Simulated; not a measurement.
## Run report: Tl$_{2}$SbP$_{3}$, geometry relaxation (part 1 of 3)

Tl$_{2}$SbP$_{3}$ (P1, 6 atoms in the cell), computed with DFT, PBEsol, plane waves, PAW, no spin polarisation.

The structure was built on a prototype by a generator; it need not be a known phase. Figures and captions count atoms from 1; the log counts them from 0 in places.

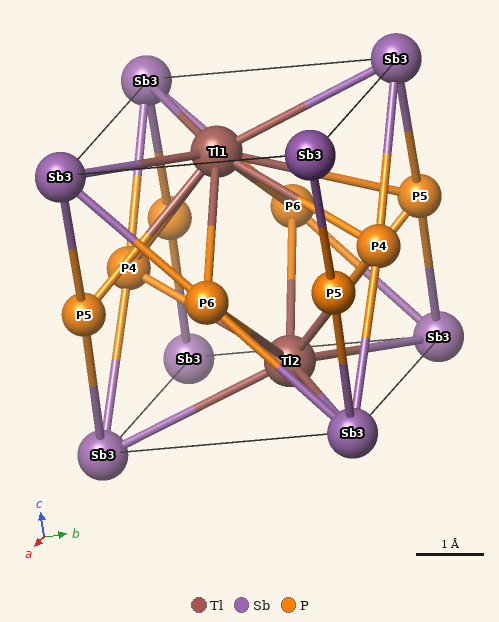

**Figure 1.** The structure as given in the input (ball-and-stick view of the cell of the calculation, set on other vectors, seen slightly off an axis; atoms are numbered from 1 in the order of the input). An atom can appear more than once, as a periodic image.

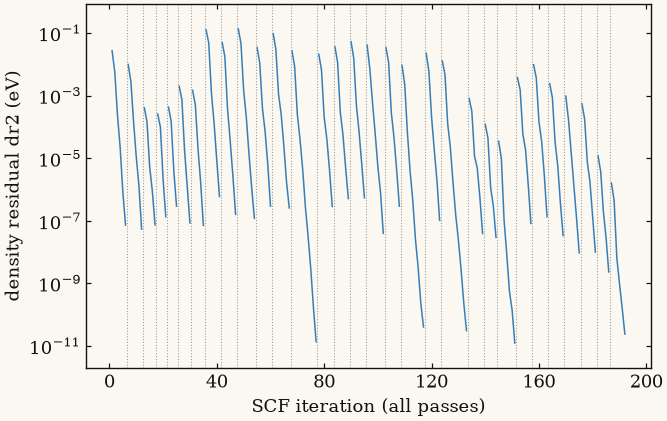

**Figure 2.** Convergence of the self-consistent field: density residual dr2 against the SCF iteration. The dotted lines part the SCF passes of the relaxation: geometry steps, rejected trials and re-solves on a re-selected basis. The 31 passes take 4 to 10 iterations each, 192 in all.

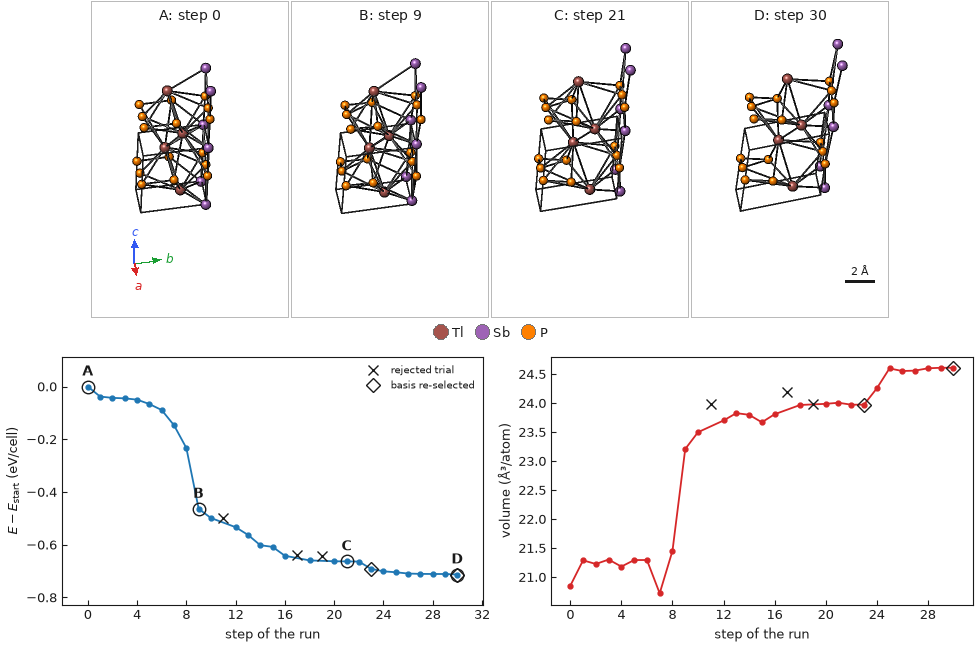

**Figure 3.** Frames of the relaxation (ball-and-stick view of the reduced cell, repeated 1 × 1 × 2, seen at an oblique angle) above the curves, on which the letters mark them (the first geometry is step 0 here and step 1 in the log).

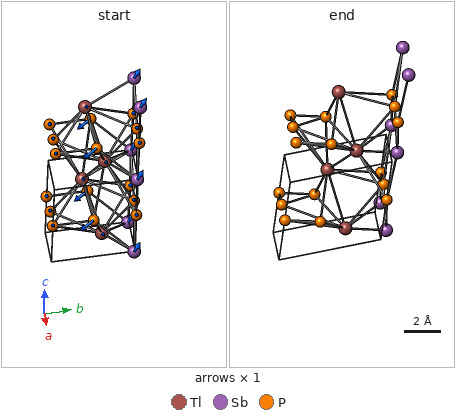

**Figure 4.** Before (left) and after (right) the relaxation, at one scale (ball-and-stick view of the reduced cell, repeated 1 × 1 × 2, seen at an oblique angle). The blue arrows give the displacements (without the part carried along by the change of the cell), at true length. P6 moves most relative to the cell: 0.99 Å. By element the largest moves are P 0.99 Å, Sb 0.68 Å, Tl 0.27 Å. The drawn cell changes as follows: a 5.433 → 5.123 Å (−5.7 %), b 5.453 → 6.395 Å (+17.3 %), c 5.752 → 5.954 Å (+3.5 %), α 62.7° → 59.6°, β 62.2° → 64.5°, γ 60.3° → 66.4°; the volume changes by +18.0 %. Among the contacts that change: Tl1–Sb3 3.199 → 4.402 Å, Tl2–P6 3.527 → 4.609 Å, Sb3–P6 2.942 → 3.738 Å, Tl2–P4 3.208 → 3.907 Å. Bonds break: Tl1–Sb3 (3.20 → 4.40 Å). The space group stays P1 (No. 1). Over 28 geometry steps the energy falls by 0.711 eV per cell of the calculation. The largest force component goes from 0.25 to 0.0048 eV/Å. Pressure: 1.16 GPa at the start and 0.01 GPa at the end. The line search rejected the trial steps at points 11, 17, 19 (counted from 0) and went back. 1 further SCF at an unchanged geometry re-selected the plane-wave basis for the new cell. The energy change given includes the shifts at the re-selections in mid-walk, which come without any move. A last SCF at the same geometry on a re-selected plane-wave basis shifts the energy by −2.0 meV per cell of the calculation. (Atoms are counted from 1 in the order of the input.)

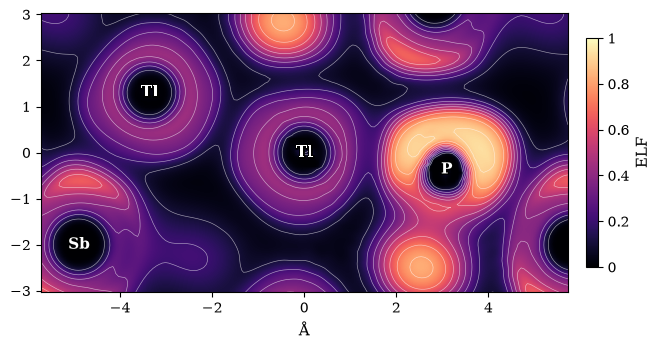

**Figure 5.** Electron localisation function on the (010) plane of the conventional cell. The section cuts through Tl, Sb and P sites. Tl–P (3.11 Å): the ELF peaks at about 0.85 in the valence shell of P, 0.8 Å from its nucleus, and drops to about 0.20 between the two atoms. In a PAW calculation such maps are meaningful between the atoms, not at the nuclei.

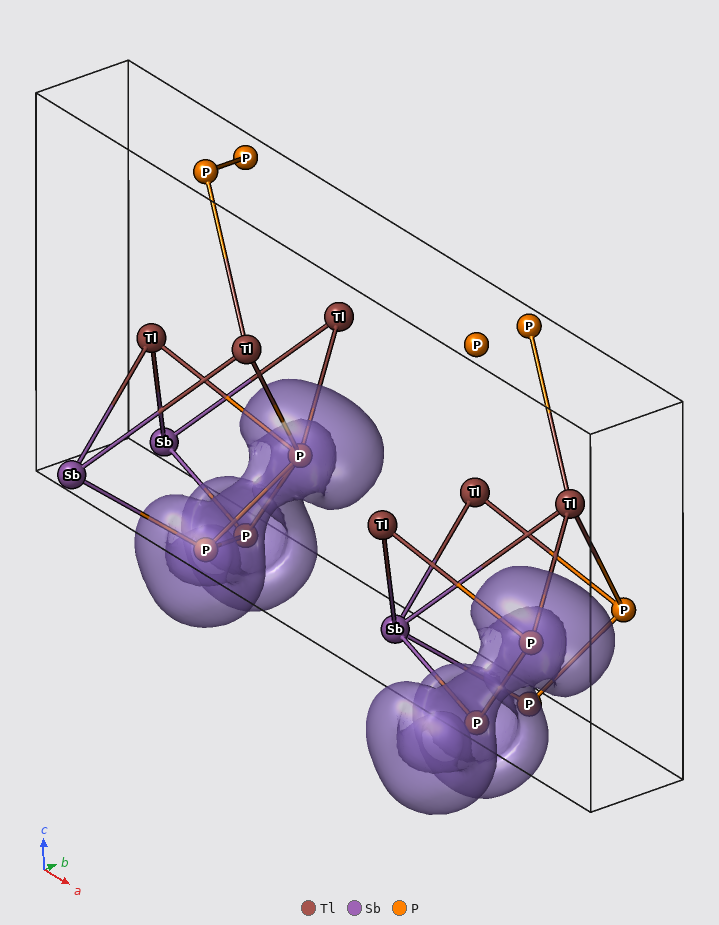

**Figure 6.** Isosurface of the electron localisation function at 0.75 (purple), seen slightly off an axis. Core shells and regions of very low density are left out. Sticks mark near contacts. The outline is the cell set on symmetry axes. Along the contacts the grid gives the following. P–P (2.20 Å): the ELF peaks at about 0.80 between the atoms (a shared electron pair). Sb–P (2.68 Å): the ELF is about 0.60 at the midpoint.

These pictures come from the run below.

**Input file**
```yaml
crystal:
  lattice:
    - [2.6988321242, 1.538112764, 4.8414667226]
    - [-2.7338401264, 1.5477155913, 4.8581052056]
    - [-0.0091877087, -3.1944165887, 4.8851895298]
  atoms:
    - { symbol: Tl, position: [0.6223650208, 0.6039512383, 0.6201508804] }
    - { symbol: Tl, position: [0.3769885158, 0.3953534609, 0.3740754349] }
    - { symbol: Sb, position: [-0.0099802017, -0.0041812611, 0.0107496574] }
    - { symbol: P, position: [0.0086331292, 0.4933403562, -0.0064411175] }
    - { symbol: P, position: [0.496748735, 0.0004695374, 0.0031524343] }
    - { symbol: P, position: [-0.0153708493, 0.005415241, 0.5124419736] }
kpoints:
  mp_grid: { grid: [4, 4, 4] }
hamiltonian:
  xc: pbesol
scf:
  occupations: { method: fermi_dirac, width: 0.05 }
relax:
  f_tol: 0.01
  cell: {}
  max_steps: 120
output:
  write_density: true
  write_potential: true
  elf: true
  volumetric_format: npy
```

Launch command:
```bash
dft run input.yaml --threads 2 --pin off --max-ram 2211MiB --backend cpu --events-out ev --progress --plain --runs-dir out
```

**Output**
```
Engine: dft, aarch64-unknown-linux-gnu
Pseudopotentials: kind: paw
Pseudopotential: Tl, paw, valence charge 13, recommended cutoff 420 eV (normal), Tl.paw
Pseudopotential: Sb, paw, valence charge 15, recommended cutoff 420 eV (normal), Sb.paw
Pseudopotential: P, paw, valence charge 5, recommended cutoff 420 eV (normal), P.paw
Functional definition: PBEsol
  exchange = pbesol_x
  correlation = pbesol_c
Crystal: 6 atoms, lattice volume = 125.111 Å³
Basis set: ecut = 420 eV, 2437 PW (Γ), exchange–correlation on 80×80×80 points (8 copies of the dense FFT grid, shifted against one another)
Bands: 34, of which v1, the nominal top of the filled ones, is band 28 counted from 1 (27 counted from 0)
Symmetry: 1 space group operations
Space group: P1 (ITA 1), of the structure as read, at distance tolerance 5.0e-5 Å
k-points: 36 of 64 (time reversal used)
Non-local potential: Tl, projectors of the file, l = 0: 2, l = 1: 2, l = 2: 2, l = 3: 1
Non-local potential: Sb, projectors of the file, l = 0: 2, l = 1: 2, l = 2: 2, l = 3: 2
Non-local potential: P, projectors of the file, l = 0: 2, l = 1: 2, l = 2: 2
PAW form: soft (Blöchl's): semilocal exchange-correlation on the pseudo side does not see the compensation charge
PAW frozen core: Tl, regenerated for the run's functional, and the local potential with it (the file was generated under x = pbe(κ = 0.804, μ = 0.2195149727645171), c = pbe(β = 0.06672455060314922))
PAW frozen core: Sb, regenerated for the run's functional, and the local potential with it (the file was generated under x = pbe(κ = 0.804, μ = 0.2195149727645171), c = pbe(β = 0.06672455060314922))
PAW frozen core: P, regenerated for the run's functional, and the local potential with it (the file was generated under x = pbe(κ = 0.804, μ = 0.2195149727645171), c = pbe(β = 0.06672455060314922))
PAW one-centre angular grid: Tl, 590 points (default); XC on 64 Gauss nodes
PAW one-centre angular grid: Sb, 590 points (default); XC on 64 Gauss nodes
PAW one-centre angular grid: P, 110 points (default); XC on 64 Gauss nodes
Initial density: superposition of atomic densities (neutral atoms: chi_scale 0, normalization atom), corrected by the library's trained network
Initial wavefunctions: pseudopotential atomic-orbital guess
Functional: x = pbesol(κ = 0.804, μ = 0.12345679012345678), c = pbesol(β = 0.046)
SCF iter   1: F=—  HF=-31217.877269 eV  |F-HF|=—  |Δ(HF+E_count)|=         —  Δρ=4.30e-3  dr2=2.73e-2  ethr=1.77e-3  ⟨swp⟩=8.0  Hψ=6206  notcnv=0
preconditioner: auto → Resta (q_TF=auto, 2.386 Å⁻¹)  ε∞=6.0  [insulator: Δε(μ)=0.154 eV  Ē_g=10.075 eV  σ=0.050 eV  W_gap=0.57  n_scr=26 (ndim 8)  ℏωp=22.5 eV  f_vac=0.000  D(μ)=1.01/eV (n_scr^D=0)  ε∞_Penn≈6.0]
SCF iter   2: F=—  HF=-31217.868741 eV  |F-HF|=—  |Δ(HF+E_count)|=   8.53e-3  Δρ=2.13e-3  dr2=5.73e-3  ethr=4.88e-5  ⟨swp⟩=2.0  Hψ=1706  notcnv=0  defer=2
SCF iter   3: F=—  HF=-31217.867120 eV  |F-HF|=—  |Δ(HF+E_count)|=   1.62e-3  Δρ=4.49e-4  dr2=2.43e-4  ethr=1.02e-5  ⟨swp⟩=2.1  Hψ=2193  notcnv=0  defer=2
SCF iter   4: F=—  HF=-31217.867060 eV  |F-HF|=—  |Δ(HF+E_count)|=   6.03e-5  Δρ=1.23e-4  dr2=2.23e-5  ethr=4.34e-7  ⟨swp⟩=2.0  Hψ=2201  notcnv=0  defer=2
SCF iter   5: F=—  HF=-31217.867055 eV  |F-HF|=—  |Δ(HF+E_count)|=   4.63e-6  Δρ=2.77e-5  dr2=8.40e-7  ethr=3.99e-8  ⟨swp⟩=2.5  Hψ=1820  notcnv=0  defer=2
SCF iter   6: F=-31217.867055 eV  HF=-31217.867055 eV  |F-HF|=5.37e-8  |Δ(HF+E_count)|=   4.23e-8  Δρ=6.18e-6  dr2=7.29e-8  ethr=1.79e-10  ⟨swp⟩=9.6  Hψ=8616  notcnv=0
SCF 1 converged in 6 iterations: F = -31217.867055 eV  dr2 = 7.29e-8
  greatest PAW one-centre occupation: 0.997 electrons in one spin orbital (limit 2), on the Sb atom at site 2 (counted from 0), in its partial waves of l = 2
relax step   1: F+E_penalty+E_count = -31217.86705522 eV  Δ(F+E_penalty+E_count) = +0.000e0 eV  max|allowed force component| = 2.519e-1 eV/Å  Δτ_max = 0.0000 Å  P = +1.164 GPa  Ω = 125.111 Å³  (6 SCF iters, dr2 threshold 1.00e-7 eV, accepted)
Crystal: 6 atoms, lattice volume = 127.735 Å³
Basis set: ecut = 420 eV, 2495 PW (Γ), exchange–correlation on 80×80×80 points (8 copies of the dense FFT grid, shifted against one another)
Initial density: handed on by an earlier stage of this run
Initial wavefunctions: those handed on with the density
iter 1 solved again at ethr=1.74e-5 eV; its pass at ethr=3.10e-3 eV (dr2=9.76e-3 eV) is discarded
SCF iter   1: F=—  HF=-31217.907880 eV  |F-HF|=—  |Δ(HF+E_count)|=         —  Δρ=2.30e-3  dr2=9.87e-3  ethr=1.74e-5  ⟨swp⟩=2.1  Hψ=7934  notcnv=0
preconditioner: auto → Kerker (q_TF=auto, 2.378 Å⁻¹)  [metal: Δε(μ)=0.068 eV  Ē_g=10.015 eV  σ=0.050 eV  W_gap=0.33  n_scr=26 (ndim 8)  ℏωp=22.3 eV  f_vac=0.000  D(μ)=0.93/eV (n_scr^D=0)]
SCF iter   2: F=—  HF=-31217.905751 eV  |F-HF|=—  |Δ(HF+E_count)|=   2.13e-3  Δρ=1.19e-3  dr2=2.83e-3  ethr=1.74e-5  ⟨swp⟩=2.0  Hψ=2050  notcnv=0
SCF iter   3: F=—  HF=-31217.905028 eV  |F-HF|=—  |Δ(HF+E_count)|=   7.23e-4  Δρ=2.64e-4  dr2=1.44e-4  ethr=5.05e-6  ⟨swp⟩=2.3  Hψ=2022  notcnv=0
SCF iter   4: F=—  HF=-31217.904998 eV  |F-HF|=—  |Δ(HF+E_count)|=   2.95e-5  Δρ=6.05e-5  dr2=1.12e-5  ethr=2.57e-7  ⟨swp⟩=2.8  Hψ=2027  notcnv=0
SCF iter   5: F=—  HF=-31217.904996 eV  |F-HF|=—  |Δ(HF+E_count)|=   1.64e-6  Δρ=2.25e-5  dr2=1.31e-6  ethr=2.01e-8  ⟨swp⟩=2.1  Hψ=1637  notcnv=0
SCF iter   6: F=-31217.904996 eV  HF=-31217.904996 eV  |F-HF|=2.29e-8  |Δ(HF+E_count)|=   2.29e-7  Δρ=5.66e-6  dr2=5.37e-8  ethr=1.07e-9  ⟨swp⟩=10.0  Hψ=8682  notcnv=0
SCF 2 converged in 6 iterations: F = -31217.904996 eV  dr2 = 5.37e-8
relax step   2: F+E_penalty+E_count = -31217.90499620 eV  Δ(F+E_penalty+E_count) = -3.794e-2 eV  max|allowed force component| = 7.471e-2 eV/Å  Δτ_max = 0.0712 Å  P = -0.254 GPa  Ω = 127.735 Å³  energy of the carried Pulay correction = -6.986e-4 eV  (6 SCF iters, dr2 threshold 6.00e-7 eV, accepted)
[... from here on the SCF iterations and repeated set-up lines of each step are left out, up to the last step ...]
SCF 3 converged in 5 iterations: F = -31217.909917 eV  dr2 = 7.38e-8
relax step   3: F+E_penalty+E_count = -31217.90991686 eV  Δ(F+E_penalty+E_count) = -4.921e-3 eV  max|allowed force component| = 6.052e-2 eV/Å  Δτ_max = 0.0156 Å  P = -0.083 GPa  Ω = 127.356 Å³  energy of the carried Pulay correction = -5.986e-4 eV  (5 SCF iters, dr2 threshold 6.00e-7 eV, accepted)
SCF 4 converged in 4 iterations: F = -31217.911730 eV  dr2 = 1.34e-7
relax step   4: F+E_penalty+E_count = -31217.91173016 eV  Δ(F+E_penalty+E_count) = -1.813e-3 eV  max|allowed force component| = 1.048e-1 eV/Å  Δτ_max = 0.0135 Å  P = -0.300 GPa  Ω = 127.816 Å³  energy of the carried Pulay correction = -7.197e-4 eV  (4 SCF iters, dr2 threshold 2.29e-7 eV, accepted)
SCF 5 converged in 4 iterations: F = -31217.916675 eV  dr2 = 2.93e-7
relax step   5: F+E_penalty+E_count = -31217.91667473 eV  Δ(F+E_penalty+E_count) = -4.945e-3 eV  max|allowed force component| = 1.372e-1 eV/Å  Δτ_max = 0.0172 Å  P = +0.087 GPa  Ω = 127.089 Å³  energy of the carried Pulay correction = -5.279e-4 eV  (4 SCF iters, dr2 threshold 6.00e-7 eV, accepted)
SCF 6 converged in 5 iterations: F = -31217.933365 eV  dr2 = 8.48e-8
relax step   6: F+E_penalty+E_count = -31217.93336482 eV  Δ(F+E_penalty+E_count) = -1.669e-2 eV  max|allowed force component| = 2.715e-1 eV/Å  Δτ_max = 0.0331 Å  P = -0.146 GPa  Ω = 127.764 Å³  energy of the carried Pulay correction = -7.061e-4 eV  (5 SCF iters, dr2 threshold 6.00e-7 eV, accepted)
SCF 7 converged in 5 iterations: F = -31217.956094 eV  dr2 = 7.08e-8
relax step   7: F+E_penalty+E_count = -31217.95609398 eV  Δ(F+E_penalty+E_count) = -2.273e-2 eV  max|allowed force component| = 3.752e-1 eV/Å  Δτ_max = 0.0330 Å  P = +0.045 GPa  Ω = 127.767 Å³  energy of the carried Pulay correction = -7.070e-4 eV  (5 SCF iters, dr2 threshold 6.00e-7 eV, accepted)
SCF 8 converged in 6 iterations: F = -31218.013911 eV  dr2 = 5.95e-7
relax step   8: F+E_penalty+E_count = -31218.01391094 eV  Δ(F+E_penalty+E_count) = -5.782e-2 eV  max|allowed force component| = 5.225e-1 eV/Å  Δτ_max = 0.1939 Å  P = +6.191 GPa  Ω = 124.324 Å³  energy of the carried Pulay correction = +2.123e-4 eV  (6 SCF iters, dr2 threshold 6.00e-7 eV, accepted)
SCF 9 converged in 6 iterations: F = -31218.099990 eV  dr2 = 1.61e-7
relax step   9: F+E_penalty+E_count = -31218.09999046 eV  Δ(F+E_penalty+E_count) = -8.608e-2 eV  max|allowed force component| = 5.700e-1 eV/Å  Δτ_max = 0.1006 Å  P = +1.129 GPa  Ω = 128.707 Å³  energy of the carried Pulay correction = -9.536e-4 eV  (6 SCF iters, dr2 threshold 6.00e-7 eV, accepted)
SCF 10 converged in 7 iterations: F = -31218.330934 eV  dr2 = 1.19e-7
relax step  10: F+E_penalty+E_count = -31218.33093441 eV  Δ(F+E_penalty+E_count) = -2.309e-1 eV  max|allowed force component| = 1.728e-1 eV/Å  Δτ_max = 0.1717 Å  P = +0.197 GPa  Ω = 139.250 Å³  energy of the carried Pulay correction = -3.600e-3 eV  (7 SCF iters, dr2 threshold 6.00e-7 eV, accepted)
SCF 11 converged in 6 iterations: F = -31218.365690 eV  dr2 = 2.92e-7
relax step  11: F+E_penalty+E_count = -31218.36569010 eV  Δ(F+E_penalty+E_count) = -3.476e-2 eV  max|allowed force component| = 1.855e-1 eV/Å  Δτ_max = 0.1235 Å  P = -0.180 GPa  Ω = 140.990 Å³  energy of the carried Pulay correction = -4.017e-3 eV  (6 SCF iters, dr2 threshold 6.00e-7 eV, accepted)
SCF 12 converged in 7 iterations: F = -31218.364141 eV  dr2 = 2.55e-7
relax step  12: F+E_penalty+E_count = -31218.36414088 eV  Δ(F+E_penalty+E_count) = +1.549e-3 eV  max|allowed force component| = 2.312e-1 eV/Å  Δτ_max = 0.1947 Å  P = +0.075 GPa  Ω = 143.859 Å³  energy of the carried Pulay correction = -4.692e-3 eV  (7 SCF iters, dr2 threshold 6.00e-7 eV, rejected (line search))
SCF 13 converged in 10 iterations: F = -31218.400395 eV  dr2 = 1.36e-11
relax step  13: F+E_penalty+E_count = -31218.40039520 eV  Δ(F+E_penalty+E_count) = -3.471e-2 eV  max|allowed force component| = 1.785e-1 eV/Å  Δτ_max = 0.0946 Å  P = -0.184 GPa  Ω = 142.202 Å³  energy of the carried Pulay correction = -4.304e-3 eV  (10 SCF iters, accepted)
SCF 14 converged in 6 iterations: F = -31218.429483 eV  dr2 = 2.86e-7
relax step  14: F+E_penalty+E_count = -31218.42948305 eV  Δ(F+E_penalty+E_count) = -2.909e-2 eV  max|allowed force component| = 1.319e-1 eV/Å  Δτ_max = 0.0973 Å  P = +0.031 GPa  Ω = 142.963 Å³  energy of the carried Pulay correction = -4.483e-3 eV  (6 SCF iters, dr2 threshold 6.00e-7 eV, accepted)
SCF 15 converged in 6 iterations: F = -31218.468750 eV  dr2 = 5.10e-7
```

Cost: the PBEsol relaxation behind this (6 atoms in its input) took 3.5 min (wall time) on 2 threads of Arm Neoverse V2, with a peak memory of 0.48 GiB. The host was shared with other jobs. The program was a development build.
